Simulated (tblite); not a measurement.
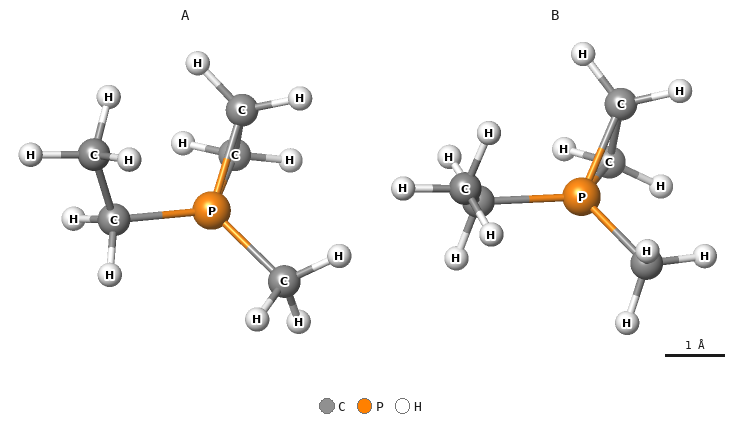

Two geometries of C5H12P (charge +1), drawn at one scale. One is the start of a relaxation, the other its converged end. Style: ball-and-stick. Shown at a tilt.

These are results of tblite, GFN2-xTB geometry optimisation, gas phase, not measurements. 

Which geometry has the lower energy?

Structure B is the relaxed one. An H atom moves most after the best rigid fit: 1.38 Å. Largest moves by element: H 1.38 Å, C 0.66 Å, P 0.24 Å. Some distances before and after: C–P 1.783 → 1.827 Å, C–H 1.118 → 1.082 Å, C–P 1.813 → 1.796 Å, C–C 1.529 → 1.543 Å. Bond angles that change, for instance: C–C–H 110.8° → 117.0°, P–C–H 113.2° → 118.5°, C–P–C 112.6° → 117.9°. Groups turn about C–P by about 60°, C–P by about 50°. The energy falls by 0.541 eV in 162 geometry steps. The run took 0.86 s on 1 thread of Intel(R) Xeon(R) Platinum 8488C (shared host).
